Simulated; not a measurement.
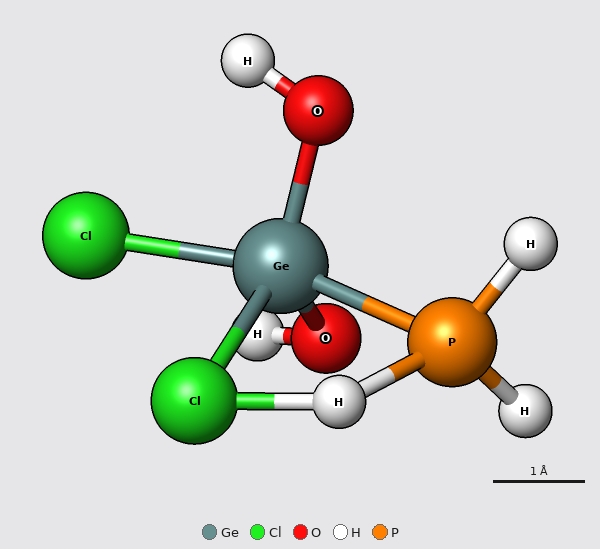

Fig. 1: The starting structure (ball-and-stick view, seen at a tilt). Sticks mark near contacts. Bond lengths as drawn: Cl–Ge 2.24 to 2.64 Å, Cl–H 1.60 Å, Ge–O 1.80 Å, Ge–P 2.41 Å, H–O 0.98 Å and H–P 1.43 to 1.67 Å.

**Molecular dynamics, with input and output: GePH₅Cl₂O₂ (part 1 of 3)**

The run: molecular dynamics of GePH₅Cl₂O₂. Method and program: RKS PBE/def2-SVP.

It belongs to a series of runs on one base structure; here: dynamics from the highest image of the converged band.

The input:
```yaml
crystal:
  periodic: [false, false, false]
  atoms:
    - { symbol: Ge, position_ang: [0.285827, 0.232439, 0.012869] }
    - { symbol: Cl, position_ang: [-0.244998, 0.0364, 2.594299] }
    - { symbol: O, position_ang: [1.793937, -0.512542, -0.626081] }
    - { symbol: H, position_ang: [1.56804, -1.405419, -0.959985] }
    - { symbol: O, position_ang: [-0.699665, 1.367668, -0.976545] }
    - { symbol: H, position_ang: [-1.434553, 0.856647, -1.37466] }
    - { symbol: Cl, position_ang: [-1.033836, -1.564027, -0.216112] }
    - { symbol: P, position_ang: [1.462752, 2.022235, 1.116586] }
    - { symbol: H, position_ang: [2.856121, 1.865899, 0.845476] }
    - { symbol: H, position_ang: [1.166647, 3.259755, 0.466395] }
    - { symbol: H, position_ang: [0.69423, 1.326544, 2.429359] }
basis:
  gaussian: { orbitals: def2-SVP }
hamiltonian:
  xc: pbe
md:
  timestep: 0.5
  n_steps: 200
  ensemble: nve
  temperature: 100.0
  initial_velocities: maxwell_boltzmann
  seed: 4432
```

Launched with:
```bash
dft run input.yaml --threads 4 --pin off --max-ram 5120MiB --backend cpu --events-out ev --progress --plain --runs-dir out
```

Output:
```
Engine: dft, aarch64-unknown-linux-gnu
Functional definition: PBE
  parameter kappa = 0.804
  parameter beta = 0.06672455060314922
  exchange = pbe_x(kappa = kappa, mu = beta*pi^2/3)
  correlation = pbe_c(beta = beta)
1524 factors; their error is unknown
mean field evaluation 1: about -94969.9422 eV, gradient 8.0e1 eV
mean field evaluation 2: about -94820.3233 eV, gradient 2.3e2 eV
mean field evaluation 4: about -94980.1932 eV, gradient 2.1e1 eV
mean field evaluation 8: about -94981.1872 eV, gradient 3.2e-1 eV
mean field evaluation 16: about -94981.1140 eV, gradient 2.0e-3 eV
mean field -94981.11399209 eV, -3490.4915586979 hartree, gradient 2.5e-5 eV, S^2 0.000000; 0 other end points of the search recorded, 0 dependent functions left out
the calculation of the forces begins
reference -94981.11402781 eV, -3490.4915600107 hartree; 51, 51 occupied and 88, 88 virtual orbitals, 1524 factors
md step     0: t =     0.00 fs  T =   100.0 K  F+E_penalty+E_count = -94981.11399209 eV  E_kin = 0.116334 eV  conserved = -94980.99765809 eV  (31 SCF iters)
these checks for a lower state are left out or cut short: starts, cluster_reference, orbital_swaps, neighbouring_geometries, increment
1524 factors; their error is unknown
mean field -94981.11124944 eV, -3490.4914579076 hartree, gradient 8.8e-5 eV, S^2 0.000000; 0 other end points of the search recorded, 0 dependent functions left out
the calculation of the forces begins
reference -94981.11128513 eV, -3490.4914592191 hartree; 51, 51 occupied and 88, 88 virtual orbitals, 1524 factors
md step     1: t =     0.50 fs  T =    97.7 K  F+E_penalty+E_count = -94981.11124944 eV  E_kin = 0.113641 eV  conserved = -94980.99760796 eV  (28 SCF iters)
[... from here on the SCF iterations and repeated set-up lines of each step are left out, up to the last step ...]
md step     2: t =     1.00 fs  T =    91.5 K  F+E_penalty+E_count = -94981.10384844 eV  E_kin = 0.106430 eV  conserved = -94980.99741880 eV  (28 SCF iters)
md step     3: t =     1.50 fs  T =    83.9 K  F+E_penalty+E_count = -94981.09479254 eV  E_kin = 0.097614 eV  conserved = -94980.99717852 eV  (29 SCF iters)
md step     4: t =     2.00 fs  T =    78.0 K  F+E_penalty+E_count = -94981.08780582 eV  E_kin = 0.090782 eV  conserved = -94980.99702383 eV  (30 SCF iters)
md step     5: t =     2.50 fs  T =    75.8 K  F+E_penalty+E_count = -94981.08526846 eV  E_kin = 0.088221 eV  conserved = -94980.99704785 eV  (30 SCF iters)
md step     6: t =     3.00 fs  T =    77.0 K  F+E_penalty+E_count = -94981.08682535 eV  E_kin = 0.089596 eV  conserved = -94980.99722924 eV  (30 SCF iters)
md step     7: t =     3.50 fs  T =    79.3 K  F+E_penalty+E_count = -94981.08970723 eV  E_kin = 0.092258 eV  conserved = -94980.99744932 eV  (30 SCF iters)
md step     8: t =     4.00 fs  T =    79.9 K  F+E_penalty+E_count = -94981.09049654 eV  E_kin = 0.092913 eV  conserved = -94980.99758354 eV  (30 SCF iters)
md step     9: t =     4.50 fs  T =    76.9 K  F+E_penalty+E_count = -94981.08702729 eV  E_kin = 0.089451 eV  conserved = -94980.99757660 eV  (30 SCF iters)
md step    10: t =     5.00 fs  T =    70.4 K  F+E_penalty+E_count = -94981.07929377 eV  E_kin = 0.081843 eV  conserved = -94980.99745045 eV  (30 SCF iters)
md step    11: t =     5.50 fs  T =    61.8 K  F+E_penalty+E_count = -94981.06917106 eV  E_kin = 0.071901 eV  conserved = -94980.99727035 eV  (30 SCF iters)
md step    12: t =     6.00 fs  T =    53.6 K  F+E_penalty+E_count = -94981.05942809 eV  E_kin = 0.062321 eV  conserved = -94980.99710677 eV  (30 SCF iters)
md step    13: t =     6.50 fs  T =    47.8 K  F+E_penalty+E_count = -94981.05262009 eV  E_kin = 0.055608 eV  conserved = -94980.99701218 eV  (30 SCF iters)
md step    14: t =     7.00 fs  T =    45.7 K  F+E_penalty+E_count = -94981.05023449 eV  E_kin = 0.053220 eV  conserved = -94980.99701403 eV  (30 SCF iters)
md step    15: t =     7.50 fs  T =    47.4 K  F+E_penalty+E_count = -94981.05224227 eV  E_kin = 0.055131 eV  conserved = -94980.99711157 eV  (30 SCF iters)
md step    16: t =     8.00 fs  T =    51.4 K  F+E_penalty+E_count = -94981.05711328 eV  E_kin = 0.059839 eV  conserved = -94980.99727469 eV  (30 SCF iters)
md step    17: t =     8.50 fs  T =    55.8 K  F+E_penalty+E_count = -94981.06231776 eV  E_kin = 0.064874 eV  conserved = -94980.99744377 eV  (30 SCF iters)
md step    18: t =     9.00 fs  T =    58.2 K  F+E_penalty+E_count = -94981.06528067 eV  E_kin = 0.067738 eV  conserved = -94980.99754299 eV  (30 SCF iters)
md step    19: t =     9.50 fs  T =    57.6 K  F+E_penalty+E_count = -94981.06456974 eV  E_kin = 0.067061 eV  conserved = -94980.99750906 eV  (30 SCF iters)
md step    20: t =    10.00 fs  T =    54.6 K  F+E_penalty+E_count = -94981.06083291 eV  E_kin = 0.063496 eV  conserved = -94980.99733660 eV  (31 SCF iters)
md step    21: t =    10.50 fs  T =    51.3 K  F+E_penalty+E_count = -94981.05681741 eV  E_kin = 0.059712 eV  conserved = -94980.99710574 eV  (31 SCF iters)
md step    22: t =    11.00 fs  T =    50.8 K  F+E_penalty+E_count = -94981.05609967 eV  E_kin = 0.059147 eV  conserved = -94980.99695264 eV  (31 SCF iters)
md step    23: t =    11.50 fs  T =    55.1 K  F+E_penalty+E_count = -94981.06102576 eV  E_kin = 0.064047 eV  conserved = -94980.99697828 eV  (31 SCF iters)
md step    24: t =    12.00 fs  T =    63.6 K  F+E_penalty+E_count = -94981.07120654 eV  E_kin = 0.074037 eV  conserved = -94980.99716973 eV  (31 SCF iters)
md step    25: t =    12.50 fs  T =    74.2 K  F+E_penalty+E_count = -94981.08370614 eV  E_kin = 0.086295 eV  conserved = -94980.99741144 eV  (31 SCF iters)
md step    26: t =    13.00 fs  T =    83.5 K  F+E_penalty+E_count = -94981.09476314 eV  E_kin = 0.097189 eV  conserved = -94980.99757451 eV  (31 SCF iters)
md step    27: t =    13.50 fs  T =    89.5 K  F+E_penalty+E_count = -94981.10175691 eV  E_kin = 0.104161 eV  conserved = -94980.99759571 eV  (31 SCF iters)
md step    28: t =    14.00 fs  T =    91.7 K  F+E_penalty+E_count = -94981.10422783 eV  E_kin = 0.106736 eV  conserved = -94980.99749233 eV  (31 SCF iters)
md step    29: t =    14.50 fs  T =    91.4 K  F+E_penalty+E_count = -94981.10367701 eV  E_kin = 0.106349 eV  conserved = -94980.99732779 eV  (30 SCF iters)
md step    30: t =    15.00 fs  T =    90.6 K  F+E_penalty+E_count = -94981.10261251 eV  E_kin = 0.105439 eV  conserved = -94980.99717325 eV  (30 SCF iters)
md step    31: t =    15.50 fs  T =    91.4 K  F+E_penalty+E_count = -94981.10343953 eV  E_kin = 0.106358 eV  conserved = -94980.99708157 eV  (30 SCF iters)
md step    32: t =    16.00 fs  T =    95.0 K  F+E_penalty+E_count = -94981.10759236 eV  E_kin = 0.110510 eV  conserved = -94980.99708206 eV  (28 SCF iters)
md step    33: t =    16.50 fs  T =   101.3 K  F+E_penalty+E_count = -94981.11505824 eV  E_kin = 0.117882 eV  conserved = -94980.99717650 eV  (28 SCF iters)
md step    34: t =    17.00 fs  T =   109.2 K  F+E_penalty+E_count = -94981.12435359 eV  E_kin = 0.127016 eV  conserved = -94980.99733785 eV  (28 SCF iters)
md step    35: t =    17.50 fs  T =   116.4 K  F+E_penalty+E_count = -94981.13297627 eV  E_kin = 0.135466 eV  conserved = -94980.99751019 eV  (28 SCF iters)
md step    36: t =    18.00 fs  T =   120.9 K  F+E_penalty+E_count = -94981.13830912 eV  E_kin = 0.140691 eV  conserved = -94980.99761842 eV  (28 SCF iters)
md step    37: t =    18.50 fs  T =   121.4 K  F+E_penalty+E_count = -94981.13878879 eV  E_kin = 0.141191 eV  conserved = -94980.99759736 eV  (28 SCF iters)
md step    38: t =    19.00 fs  T =   118.1 K  F+E_penalty+E_count = -94981.13487896 eV  E_kin = 0.137445 eV  conserved = -94980.99743444 eV  (28 SCF iters)
md step    39: t =    19.50 fs  T =   113.5 K  F+E_penalty+E_count = -94981.12919861 eV  E_kin = 0.131998 eV  conserved = -94980.99720079 eV  (28 SCF iters)
md step    40: t =    20.00 fs  T =   110.3 K  F+E_penalty+E_count = -94981.12538598 eV  E_kin = 0.128358 eV  conserved = -94980.99702818 eV  (28 SCF iters)
md step    41: t =    20.50 fs  T =   111.0 K  F+E_penalty+E_count = -94981.12609743 eV  E_kin = 0.129074 eV  conserved = -94980.99702347 eV  (28 SCF iters)
md step    42: t =    21.00 fs  T =   115.4 K  F+E_penalty+E_count = -94981.13141041 eV  E_kin = 0.134223 eV  conserved = -94980.99718704 eV  (32 SCF iters)
md step    43: t =    21.50 fs  T =   121.6 K  F+E_penalty+E_count = -94981.13881765 eV  E_kin = 0.141404 eV  conserved = -94980.99741346 eV  (28 SCF iters)
md step    44: t =    22.00 fs  T =   126.6 K  F+E_penalty+E_count = -94981.14479954 eV  E_kin = 0.147226 eV  conserved = -94980.99757378 eV  (28 SCF iters)
md step    45: t =    22.50 fs  T =   128.2 K  F+E_penalty+E_count = -94981.14678488 eV  E_kin = 0.149187 eV  conserved = -94980.99759743 eV  (28 SCF iters)
md step    46: t =    23.00 fs  T =   126.2 K  F+E_penalty+E_count = -94981.14427653 eV  E_kin = 0.146782 eV  conserved = -94980.99749408 eV  (28 SCF iters)
md step    47: t =    23.50 fs  T =   121.6 K  F+E_penalty+E_count = -94981.13877198 eV  E_kin = 0.141449 eV  conserved = -94980.99732306 eV  (28 SCF iters)
md step    48: t =    24.00 fs  T =   116.7 K  F+E_penalty+E_count = -94981.13287970 eV  E_kin = 0.135725 eV  conserved = -94980.99715459 eV  (28 SCF iters)
md step    49: t =    24.50 fs  T =   113.6 K  F+E_penalty+E_count = -94981.12921996 eV  E_kin = 0.132175 eV  conserved = -94980.99704460 eV  (28 SCF iters)
md step    50: t =    25.00 fs  T =   113.9 K  F+E_penalty+E_count = -94981.12951808 eV  E_kin = 0.132492 eV  conserved = -94980.99702578 eV  (28 SCF iters)
md step    51: t =    25.50 fs  T =   117.7 K  F+E_penalty+E_count = -94981.13406865 eV  E_kin = 0.136964 eV  conserved = -94980.99710422 eV  (27 SCF iters)
md step    52: t =    26.00 fs  T =   124.1 K  F+E_penalty+E_count = -94981.14163965 eV  E_kin = 0.144383 eV  conserved = -94980.99725698 eV  (28 SCF iters)
md step    53: t =    26.50 fs  T =   131.0 K  F+E_penalty+E_count = -94981.14985308 eV  E_kin = 0.152421 eV  conserved = -94980.99743245 eV  (28 SCF iters)
md step    54: t =    27.00 fs  T =   136.2 K  F+E_penalty+E_count = -94981.15602695 eV  E_kin = 0.158470 eV  conserved = -94980.99755675 eV  (28 SCF iters)
md step    55: t =    27.50 fs  T =   138.2 K  F+E_penalty+E_count = -94981.15832774 eV  E_kin = 0.160767 eV  conserved = -94980.99756120 eV  (28 SCF iters)
md step    56: t =    28.00 fs  T =   137.0 K  F+E_penalty+E_count = -94981.15681097 eV  E_kin = 0.159389 eV  conserved = -94980.99742223 eV  (28 SCF iters)
md step    57: t =    28.50 fs  T =   134.5 K  F+E_penalty+E_count = -94981.15372368 eV  E_kin = 0.156527 eV  conserved = -94980.99719681 eV  (28 SCF iters)
md step    58: t =    29.00 fs  T =   133.7 K  F+E_penalty+E_count = -94981.15257973 eV  E_kin = 0.155569 eV  conserved = -94980.99701031 eV  (28 SCF iters)
md step    59: t =    29.50 fs  T =   136.9 K  F+E_penalty+E_count = -94981.15624655 eV  E_kin = 0.159267 eV  conserved = -94980.99698001 eV  (28 SCF iters)
md step    60: t =    30.00 fs  T =   144.5 K  F+E_penalty+E_count = -94981.16519219 eV  E_kin = 0.168065 eV  conserved = -94980.99712694 eV  (28 SCF iters)
md step    61: t =    30.50 fs  T =   154.6 K  F+E_penalty+E_count = -94981.17717071 eV  E_kin = 0.179811 eV  conserved = -94980.99736007 eV  (28 SCF iters)
md step    62: t =    31.00 fs  T =   164.2 K  F+E_penalty+E_count = -94981.18857585 eV  E_kin = 0.191028 eV  conserved = -94980.99754789 eV  (28 SCF iters)
md step    63: t =    31.50 fs  T =   170.9 K  F+E_penalty+E_count = -94981.19642996 eV  E_kin = 0.198824 eV  conserved = -94980.99760598 eV  (28 SCF iters)
md step    64: t =    32.00 fs  T =   173.8 K  F+E_penalty+E_count = -94981.19971534 eV  E_kin = 0.202185 eV  conserved = -94980.99752993 eV  (28 SCF iters)
md step    65: t =    32.50 fs  T =   173.8 K  F+E_penalty+E_count = -94981.19950786 eV  E_kin = 0.202136 eV  conserved = -94980.99737193 eV  (32 SCF iters)
md step    66: t =    33.00 fs  T =   172.8 K  F+E_penalty+E_count = -94981.19820392 eV  E_kin = 0.201001 eV  conserved = -94980.99720314 eV  (28 SCF iters)
md step    67: t =    33.50 fs  T =   173.1 K  F+E_penalty+E_count = -94981.19841941 eV  E_kin = 0.201335 eV  conserved = -94980.99708398 eV  (28 SCF iters)
md step    68: t =    34.00 fs  T =   176.2 K  F+E_penalty+E_count = -94981.20201735 eV  E_kin = 0.204964 eV  conserved = -94980.99705289 eV  (28 SCF iters)
md step    69: t =    34.50 fs  T =   182.5 K  F+E_penalty+E_count = -94981.20948262 eV  E_kin = 0.212361 eV  conserved = -94980.99712159 eV  (28 SCF iters)
md step    70: t =    35.00 fs  T =   191.2 K  F+E_penalty+E_count = -94981.21973465 eV  E_kin = 0.222462 eV  conserved = -94980.99727267 eV  (28 SCF iters)
md step    71: t =    35.50 fs  T =   200.3 K  F+E_penalty+E_count = -94981.23042172 eV  E_kin = 0.232963 eV  conserved = -94980.99745870 eV  (28 SCF iters)
md step    72: t =    36.00 fs  T =   207.2 K  F+E_penalty+E_count = -94981.23869774 eV  E_kin = 0.241091 eV  conserved = -94980.99760714 eV  (28 SCF iters)
md step    73: t =    36.50 fs  T =   210.4 K  F+E_penalty+E_count = -94981.24236175 eV  E_kin = 0.244718 eV  conserved = -94980.99764387 eV  (28 SCF iters)
md step    74: t =    37.00 fs  T =   209.3 K  F+E_penalty+E_count = -94981.24098732 eV  E_kin = 0.243455 eV  conserved = -94980.99753204 eV  (28 SCF iters)
md step    75: t =    37.50 fs  T =   205.5 K  F+E_penalty+E_count = -94981.23642906 eV  E_kin = 0.239117 eV  conserved = -94980.99731248 eV  (28 SCF iters)
md step    76: t =    38.00 fs  T =   202.0 K  F+E_penalty+E_count = -94981.23213706 eV  E_kin = 0.235034 eV  conserved = -94980.99710274 eV  (28 SCF iters)
md step    77: t =    38.50 fs  T =   201.4 K  F+E_penalty+E_count = -94981.23134837 eV  E_kin = 0.234318 eV  conserved = -94980.99703055 eV  (28 SCF iters)
md step    78: t =    39.00 fs  T =   204.6 K  F+E_penalty+E_count = -94981.23517925 eV  E_kin = 0.238041 eV  conserved = -94980.99713851 eV  (28 SCF iters)
md step    79: t =    39.50 fs  T =   210.3 K  F+E_penalty+E_count = -94981.24198971 eV  E_kin = 0.244638 eV  conserved = -94980.99735154 eV  (28 SCF iters)
md step    80: t =    40.00 fs  T =   215.7 K  F+E_penalty+E_count = -94981.24849624 eV  E_kin = 0.250958 eV  conserved = -94980.99753777 eV  (28 SCF iters)
md step    81: t =    40.50 fs  T =   218.5 K  F+E_penalty+E_count = -94981.25175455 eV  E_kin = 0.254152 eV  conserved = -94980.99760232 eV  (29 SCF iters)
md step    82: t =    41.00 fs  T =   217.6 K  F+E_penalty+E_count = -94981.25064829 eV  E_kin = 0.253118 eV  conserved = -94980.99753000 eV  (30 SCF iters)
md step    83: t =    41.50 fs  T =   213.9 K  F+E_penalty+E_count = -94981.24618483 eV  E_kin = 0.248815 eV  conserved = -94980.99736959 eV  (30 SCF iters)
md step    84: t =    42.00 fs  T =   209.4 K  F+E_penalty+E_count = -94981.24078990 eV  E_kin = 0.243597 eV  conserved = -94980.99719252 eV  (30 SCF iters)
md step    85: t =    42.50 fs  T =   206.4 K  F+E_penalty+E_count = -94981.23720084 eV  E_kin = 0.240138 eV  conserved = -94980.99706261 eV  (30 SCF iters)
md step    86: t =    43.00 fs  T =   206.7 K  F+E_penalty+E_count = -94981.23745319 eV  E_kin = 0.240434 eV  conserved = -94980.99701957 eV  (30 SCF iters)
md step    87: t =    43.50 fs  T =   210.7 K  F+E_penalty+E_count = -94981.24222341 eV  E_kin = 0.245147 eV  conserved = -94980.99707663 eV  (30 SCF iters)
md step    88: t =    44.00 fs  T =   217.8 K  F+E_penalty+E_count = -94981.25061432 eV  E_kin = 0.253396 eV  conserved = -94980.99721792 eV  (31 SCF iters)
```

Timing: the PBE/def2-SVP dynamics run behind this (11 atoms in its input) took 6.1 min on 4 threads of Arm Neoverse V1, with a peak memory of 0.24 GiB. The host was shared, so the time is rough. The program was a development build.
